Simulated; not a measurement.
# Geometry relaxation of HfSi (part 1 of 2)

The run: geometry relaxation of HfSi (Pnma, 8 atoms in the cell). Method and program: DFT PBE+D3(BJ), scalar-relativistic, plane waves, PAW, no spin polarisation.

The structure was built on a prototype by a generator; it need not be a known phase. Figures and captions count atoms from 1; the log counts them from 0 in places.

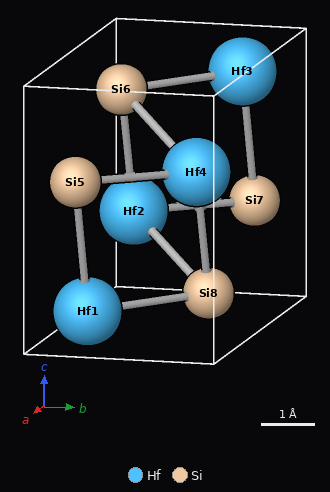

Figure 1. The starting structure (ball-and-stick view of the cell of the calculation, seen slightly off an axis; atoms are numbered from 1 in the order of the input). An atom can appear more than once, as a periodic image.

## The input
```yaml
crystal:
  lattice:
    - [6.8438811618, 0.0, 0.0]
    - [0.0, 3.7429153091, 0.0]
    - [0.0, 0.0, 5.2039757247]
  atoms:
    - { symbol: Hf, position: [0.824974822, 0.25, 0.125684093] }
    - { symbol: Hf, position: [0.324974822, 0.25, 0.374315907] }
    - { symbol: Hf, position: [0.175025178, 0.75, 0.874315907] }
    - { symbol: Hf, position: [0.675025178, 0.75, 0.625684093] }
    - { symbol: Si, position: [-0.0433008752, 0.25, 0.6402981718] }
    - { symbol: Si, position: [0.4566991248, 0.25, 0.8597018282] }
    - { symbol: Si, position: [1.0433008752, 0.75, 0.3597018282] }
    - { symbol: Si, position: [0.5433008752, 0.75, 0.1402981718] }
basis:
  ecutwfc: 420
kpoints:
  mp_grid: { grid: [6, 10, 8] }
hamiltonian:
  xc: pbe
  dispersion: d3bj
scf:
  occupations: { method: gaussian, width: 0.1 }
output:
  forces: true
  stress: true
  eigenvalues: true
relax:
  adjacent_minimum: "off"
  f_tol: 0.005
  max_steps: 80
  cell: { stress_tol: 0.05 }
```

Machine: 4 threads of Arm Neoverse V1, 24 GiB of memory available, shared host.

Launch command:
```bash
dft run input.yaml --threads 4 --pin off --max-ram 9216MiB --backend cpu --events-out ev --progress --plain --runs-dir out
```

## The program's output
```
Engine: dft, aarch64-unknown-linux-gnu
Pseudopotentials: kind: paw
Pseudopotential: Hf, paw, valence charge 26, recommended cutoff 420 eV (normal), Hf.paw
Pseudopotential: Si, paw, valence charge 4, recommended cutoff 420 eV (normal), Si.paw
Functional definition: PBE
  parameter kappa = 0.804
  parameter beta = 0.06672455060314922
  exchange = pbe_x(kappa = kappa, mu = beta*pi^2/3)
  correlation = pbe_c(beta = beta)
Crystal: 8 atoms, lattice volume = 133.305 Å³
Basis set: ecut = 420 eV, 2599 PW (Γ), exchange–correlation on 96×54×72 points (8 copies of the dense FFT grid, shifted against one another)
Bands: 72, of which v1, the nominal top of the filled ones, is band 60 counted from 1 (59 counted from 0)
Symmetry: 8 space group operations
Space group: Pnma (ITA 62), of the structure as read, at distance tolerance 5.1e-5 Å
k-points: 120 of 480
Non-local potential: Hf, projectors of the file, l = 0: 3, l = 1: 2, l = 2: 2, l = 3: 3
Non-local potential: Si, projectors of the file, l = 0: 2, l = 1: 2, l = 2: 2
PAW form: soft (Blöchl's): semilocal exchange-correlation on the pseudo side does not see the compensation charge
PAW one-centre angular grid: Hf, 590 points (default); XC on 64 Gauss nodes
PAW one-centre angular grid: Si, 110 points (default); XC on 64 Gauss nodes
Initial density: superposition of atomic densities (neutral atoms: chi_scale 0, normalization atom), corrected by the library's trained network
Initial wavefunctions: pseudopotential atomic-orbital guess
Functional: x = pbe(κ = 0.804, μ = 0.2195149727645171), c = pbe(β = 0.06672455060314922)
SCF iter   1: F=—  HF=-65439.029059 eV  |F-HF|=—  |Δ(HF+E_count)|=         —  Δρ=2.91e-3  dr2=1.72e-2  ethr=1.77e-3  ⟨swp⟩=5.8  Hψ=30374  notcnv=0  defer=2
preconditioner: auto → Kerker (q_TF=auto, 2.681 Å⁻¹)  [metal: Δε(μ)=0.015 eV  Ē_g=16.299 eV  σ=0.100 eV  W_gap=0.08  n_scr=42 (ndim 8)  ℏωp=34.0 eV  f_vac=0.000  D(μ)=1.76/eV (n_scr^D=8)]
SCF iter   2: F=—  HF=-65439.027758 eV  |F-HF|=—  |Δ(HF+E_count)|=   1.30e-3  Δρ=1.72e-3  dr2=5.56e-3  ethr=1.43e-5  ⟨swp⟩=2.0  Hψ=11378  notcnv=0  defer=3
SCF iter   3: F=—  HF=-65439.026910 eV  |F-HF|=—  |Δ(HF+E_count)|=   8.48e-4  Δρ=2.87e-4  dr2=2.06e-4  ethr=4.63e-6  ⟨swp⟩=2.0  Hψ=10107  notcnv=0  defer=3
SCF iter   4: F=—  HF=-65439.026823 eV  |F-HF|=—  |Δ(HF+E_count)|=   8.68e-5  Δρ=1.67e-4  dr2=5.02e-5  ethr=1.72e-7  ⟨swp⟩=2.0  Hψ=13402  notcnv=0  defer=3
SCF iter   5: F=—  HF=-65439.026661 eV  |F-HF|=—  |Δ(HF+E_count)|=   1.62e-4  Δρ=6.01e-5  dr2=3.77e-6  ethr=4.18e-8  ⟨swp⟩=2.0  Hψ=13243  notcnv=0  defer=3
SCF iter   6: F=—  HF=-65439.026661 eV  |F-HF|=—  |Δ(HF+E_count)|=   4.03e-7  Δρ=1.50e-5  dr2=4.82e-7  ethr=3.14e-9  ⟨swp⟩=2.0  Hψ=13240  notcnv=0  defer=3
SCF iter   7: F=-65439.026661 eV  HF=-65439.026661 eV  |F-HF|=3.61e-8  |Δ(HF+E_count)|=   7.27e-8  Δρ=4.21e-6  dr2=4.87e-8  ethr=8.33e-11  ⟨swp⟩=9.1  Hψ=38090  notcnv=0
SCF 1 converged in 7 iterations: F = -65439.026661 eV  dr2 = 4.87e-8
  greatest PAW one-centre occupation: 0.998 electrons in one spin orbital (limit 2), on the Hf atom at site 2 (counted from 0), in its partial waves of l = 0
relax step   1: F+E_penalty+E_count = -65439.02666070 eV  Δ(F+E_penalty+E_count) = +0.000e0 eV  max|allowed force component| = 5.019e-2 eV/Å  Δτ_max = 0.0000 Å  P = -0.138 GPa  Ω = 133.305 Å³  (7 SCF iters, dr2 threshold 1.00e-7 eV, accepted)
Crystal: 8 atoms, lattice volume = 132.995 Å³
Basis set: ecut = 420 eV, 2619 PW (Γ), exchange–correlation on 96×54×72 points (8 copies of the dense FFT grid, shifted against one another)
Initial density: handed on by an earlier stage of this run
Initial wavefunctions: those handed on with the density
iter 1 solved again at ethr=1.49e-6 eV; its pass at ethr=3.10e-3 eV (dr2=1.79e-3 eV) is discarded
SCF iter   1: F=—  HF=-65439.027783 eV  |F-HF|=—  |Δ(HF+E_count)|=         —  Δρ=1.01e-3  dr2=1.96e-3  ethr=1.49e-6  ⟨swp⟩=2.6  Hψ=37785  notcnv=0
preconditioner: auto → Kerker (q_TF=auto, 2.682 Å⁻¹)  [metal: Δε(μ)=0.023 eV  Ē_g=16.290 eV  σ=0.100 eV  W_gap=0.13  n_scr=42 (ndim 8)  ℏωp=34.1 eV  f_vac=0.000  D(μ)=1.64/eV (n_scr^D=4)]
SCF iter   2: F=—  HF=-65439.027411 eV  |F-HF|=—  |Δ(HF+E_count)|=   3.72e-4  Δρ=6.09e-4  dr2=8.18e-4  ethr=1.49e-6  ⟨swp⟩=1.1  Hψ=8650  notcnv=0
SCF iter   3: F=—  HF=-65439.027156 eV  |F-HF|=—  |Δ(HF+E_count)|=   2.55e-4  Δρ=1.04e-4  dr2=2.13e-5  ethr=6.82e-7  ⟨swp⟩=3.0  Hψ=15770  notcnv=0
SCF iter   4: F=—  HF=-65439.026984 eV  |F-HF|=—  |Δ(HF+E_count)|=   1.72e-4  Δρ=6.87e-5  dr2=5.93e-6  ethr=1.77e-8  ⟨swp⟩=2.0  Hψ=15845  notcnv=0
SCF iter   5: F=-65439.026982 eV  HF=-65439.026982 eV  |F-HF|=9.98e-8  |Δ(HF+E_count)|=   1.57e-6  Δρ=2.22e-5  dr2=4.55e-7  ethr=5.91e-10  ⟨swp⟩=4.3  Hψ=41095  notcnv=0
SCF 2 converged in 5 iterations: F = -65439.026982 eV  dr2 = 4.55e-7
  greatest PAW one-centre occupation: 0.998 electrons in one spin orbital (limit 2), on the Hf atom at site 3 (counted from 0), in its partial waves of l = 0
relax step   2: F+E_penalty+E_count = -65439.02698206 eV  Δ(F+E_penalty+E_count) = -3.214e-4 eV  max|allowed force component| = 5.442e-2 eV/Å  Δτ_max = 0.0049 Å  P = +0.230 GPa  Ω = 132.995 Å³  energy of the carried Pulay correction = +7.700e-5 eV  (5 SCF iters, dr2 threshold 7.09e-7 eV, accepted)
Crystal: 8 atoms, lattice volume = 133.183 Å³
Basis set: ecut = 420 eV, 2623 PW (Γ), exchange–correlation on 96×54×72 points (8 copies of the dense FFT grid, shifted against one another)
iter 1 solved again at ethr=3.58e-7 eV; its pass at ethr=3.10e-3 eV (dr2=4.30e-4 eV) is discarded
SCF iter   1: F=—  HF=-65439.028508 eV  |F-HF|=—  |Δ(HF+E_count)|=         —  Δρ=5.28e-4  dr2=4.64e-4  ethr=3.58e-7  ⟨swp⟩=2.6  Hψ=36941  notcnv=0
preconditioner: auto → Kerker (q_TF=auto, 2.681 Å⁻¹)  [metal: Δε(μ)=0.026 eV  Ē_g=16.292 eV  σ=0.100 eV  W_gap=0.15  n_scr=42 (ndim 8)  ℏωp=34.1 eV  f_vac=0.000  D(μ)=1.68/eV (n_scr^D=4)]
SCF iter   2: F=—  HF=-65439.028272 eV  |F-HF|=—  |Δ(HF+E_count)|=   2.35e-4  Δρ=3.12e-4  dr2=1.91e-4  ethr=3.58e-7  ⟨swp⟩=1.1  Hψ=8651  notcnv=0
SCF iter   3: F=—  HF=-65439.028215 eV  |F-HF|=—  |Δ(HF+E_count)|=   5.73e-5  Δρ=5.90e-5  dr2=7.16e-6  ethr=1.59e-7  ⟨swp⟩=2.9  Hψ=15697  notcnv=0
SCF iter   4: F=—  HF=-65439.028207 eV  |F-HF|=—  |Δ(HF+E_count)|=   7.74e-6  Δρ=3.72e-5  dr2=1.73e-6  ethr=5.97e-9  ⟨swp⟩=2.0  Hψ=15847  notcnv=0
SCF iter   5: F=-65439.028207 eV  HF=-65439.028207 eV  |F-HF|=2.54e-8  |Δ(HF+E_count)|=   4.82e-7  Δρ=1.20e-5  dr2=1.28e-7  ethr=6.67e-10  ⟨swp⟩=6.0  Hψ=36362  notcnv=0
SCF 3 converged in 5 iterations: F = -65439.028207 eV  dr2 = 1.28e-7
relax step   3: F+E_penalty+E_count = -65439.02820688 eV  Δ(F+E_penalty+E_count) = -1.225e-3 eV  max|allowed force component| = 6.296e-3 eV/Å  Δτ_max = 0.0031 Å  P = -0.001 GPa  Ω = 133.183 Å³  energy of the carried Pulay correction = +3.045e-5 eV  (5 SCF iters, dr2 threshold 8.00e-7 eV, accepted)
Crystal: 8 atoms, lattice volume = 133.185 Å³
iter 1 solved again at ethr=1.88e-9 eV; its pass at ethr=3.10e-3 eV (dr2=2.26e-6 eV) is discarded
SCF iter   1: F=—  HF=-65439.028359 eV  |F-HF|=—  |Δ(HF+E_count)|=         —  Δρ=4.02e-5  dr2=2.35e-6  ethr=1.88e-9  ⟨swp⟩=2.9  Hψ=37379  notcnv=0
preconditioner: auto → Kerker (q_TF=auto, 2.681 Å⁻¹)  [metal: Δε(μ)=0.025 eV  Ē_g=16.290 eV  σ=0.100 eV  W_gap=0.14  n_scr=42 (ndim 8)  ℏωp=34.1 eV  f_vac=0.000  D(μ)=1.68/eV (n_scr^D=4)]
SCF iter   2: F=—  HF=-65439.028212 eV  |F-HF|=—  |Δ(HF+E_count)|=   1.46e-4  Δρ=2.31e-5  dr2=9.66e-7  ethr=1.88e-9  ⟨swp⟩=2.0  Hψ=10113  notcnv=0
SCF iter   3: F=—  HF=-65439.028212 eV  |F-HF|=—  |Δ(HF+E_count)|=   2.13e-7  Δρ=4.83e-6  dr2=3.85e-8  ethr=8.05e-10  ⟨swp⟩=2.0  Hψ=13923  notcnv=0
SCF iter   4: F=—  HF=-65439.028212 eV  |F-HF|=—  |Δ(HF+E_count)|=   6.25e-8  Δρ=2.89e-6  dr2=7.24e-9  ethr=3.21e-11  ⟨swp⟩=2.0  Hψ=15850  notcnv=0
SCF iter   5: F=-65439.028212 eV  HF=-65439.028212 eV  |F-HF|=3.06e-10  |Δ(HF+E_count)|=   2.04e-9  Δρ=7.38e-7  dr2=7.36e-10  ethr=2.06e-12  ⟨swp⟩=4.1  Hψ=30720  notcnv=0
SCF 4 converged in 5 iterations: F = -65439.028212 eV  dr2 = 7.36e-10
relax step   4: F+E_penalty+E_count = -65439.02821202 eV  Δ(F+E_penalty+E_count) = -5.140e-6 eV  max|allowed force component| = 2.274e-3 eV/Å  Δτ_max = 0.0003 Å  P = -0.003 GPa  Ω = 133.185 Å³  energy of the carried Pulay correction = +2.991e-5 eV  (5 SCF iters, dr2 threshold 2.48e-9 eV, accepted)
Initial wavefunctions: pseudopotential atomic-orbital guess (no wavefunctions were taken with the density)
iter 1 solved again at ethr=1.68e-7 eV; its pass at ethr=3.10e-3 eV (dr2=2.02e-4 eV) is discarded
SCF iter   1: F=—  HF=-65439.028326 eV  |F-HF|=—  |Δ(HF+E_count)|=         —  Δρ=3.71e-6  dr2=3.14e-9  ethr=1.68e-7  ⟨swp⟩=3.0  Hψ=49787  notcnv=0
eigensolver tolerance schedule: the retry pair's looser diagonalisation over-reported the residual by 64378.72 of it (diagonalisation noise at an unbounded share of the residual, at the tolerance the schedule requests for it); recorded, not acted on — ethr = c·dr2/N_el stays at c = 1.0e-1
preconditioner: auto → Kerker (q_TF=auto, 2.681 Å⁻¹)  [metal: Δε(μ)=0.025 eV  Ē_g=16.291 eV  σ=0.100 eV  W_gap=0.14  n_scr=42 (ndim 8)  ℏωp=34.1 eV  f_vac=0.000  D(μ)=1.68/eV (n_scr^D=4)]
SCF iter   2: F=—  HF=-65439.028179 eV  |F-HF|=—  |Δ(HF+E_count)|=   1.47e-4  Δρ=2.17e-6  dr2=1.91e-9  ethr=2.61e-12  ⟨swp⟩=3.8  Hψ=24855  notcnv=0
SCF iter   3: F=—  HF=-65439.028179 eV  |F-HF|=—  |Δ(HF+E_count)|=  1.02e-10  Δρ=1.48e-6  dr2=6.15e-10  ethr=1.59e-12  ⟨swp⟩=2.0  Hψ=15840  notcnv=0
SCF iter   4: F=—  HF=-65439.028179 eV  |F-HF|=—  |Δ(HF+E_count)|=   2.34e-9  Δρ=2.27e-7  dr2=5.11e-11  ethr=1.00e-12  ⟨swp⟩=4.7  Hψ=40100  notcnv=0
SCF iter   5: F=-65439.028179 eV  HF=-65439.028179 eV  |F-HF|=0.00e0  |Δ(HF+E_count)|=  3.64e-11  Δρ=9.95e-8  dr2=1.20e-11  ethr=1.00e-12  ⟨swp⟩=4.2  Hψ=28001  notcnv=0
SCF 5 converged in 5 iterations: F = -65439.028179 eV  dr2 = 1.20e-11
relax step   5: F+E_penalty+E_count = -65439.02817947 eV  Δ(F+E_penalty+E_count) = +3.254e-5 eV  max|allowed force component| = 2.277e-3 eV/Å  Δτ_max = 0.0000 Å  P = -0.003 GPa  Ω = 133.185 Å³  stress off target by 5.65e-3 GPa  SCF on the basis re-selected at this cell (its energy is not comparable with the rows above)  (5 SCF iters)
```

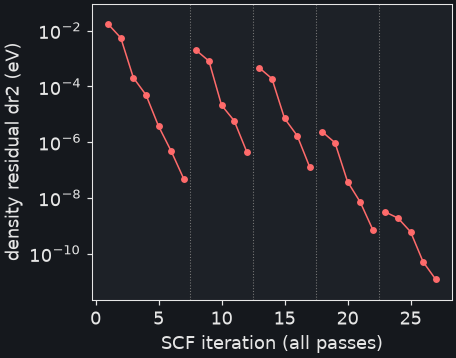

Figure 2. Convergence of the self-consistent field: density residual dr2 against the SCF iteration. The dotted lines part the SCF passes of the relaxation: geometry steps, rejected trials and re-solves on a re-selected basis. The 5 passes take 5 to 7 iterations each, 27 in all.

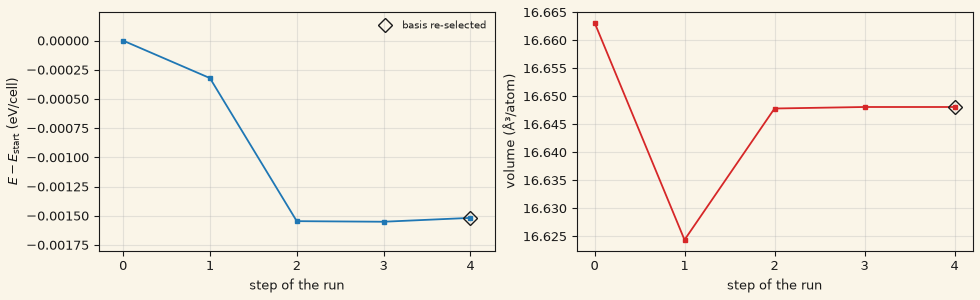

Figure 3. Progress of the relaxation, step by step (the first geometry is step 0 here and step 1 in the log). No atom moves by more than 0.005 Å relative to the cell. After 3 geometry steps the energy has fallen by 1.6 meV per cell of the calculation. Largest force component: 0.05 eV/Å at the start, 0.0023 eV/Å at the end. Pressure: −0.14 GPa at the start and 0.00 GPa at the end. A last SCF at the same geometry on a re-selected plane-wave basis shifts the energy by +0.0 meV per cell of the calculation.

```
basis re-selected at this cell: Δ(F+E_penalty+E_count) = +3.254e-5 eV, ΔP = -0.000 GPa vs the last step (what re-selecting the basis moved, of the pressure what is left beyond the Pulay correction that the steps carried, after the strain that the cell walked since its last selection, with what the two solves' SCF thresholds leave and, on support functions, any second-order correction that the steps lacked; it is no measure of the basis error at this ecutwfc). This SCF's stress stands 5.65e-3 GPa from its target on what of the cell is left free (relax.cell.stress_tol is 5.00e-2 GPa) and its largest allowed force component is 2.28e-3 eV/Å (relax.f_tol is 5.00e-3 eV/Å): within both
SCF converged after 5 iterations
Free energy (F): -65439.028179 eV
Harris-Foulkes:  -65439.028179 eV  (|F-HF|=0.00e0)
Internal energy: -65439.019762 eV  (E = F + TS)
E sigma→0 (E₀):  -65439.023971 eV
Entropy (-TS):   -0.008418 eV (-1.052 meV/atom)
Fermi energy:    18.051891 eV
```

Timing: the PBE+D3(BJ) cell relaxation behind this (8 atoms in its input) took 1.7 min of wall time on 4 threads of Arm Neoverse V1. The machine was shared with other jobs. The program was a development build.
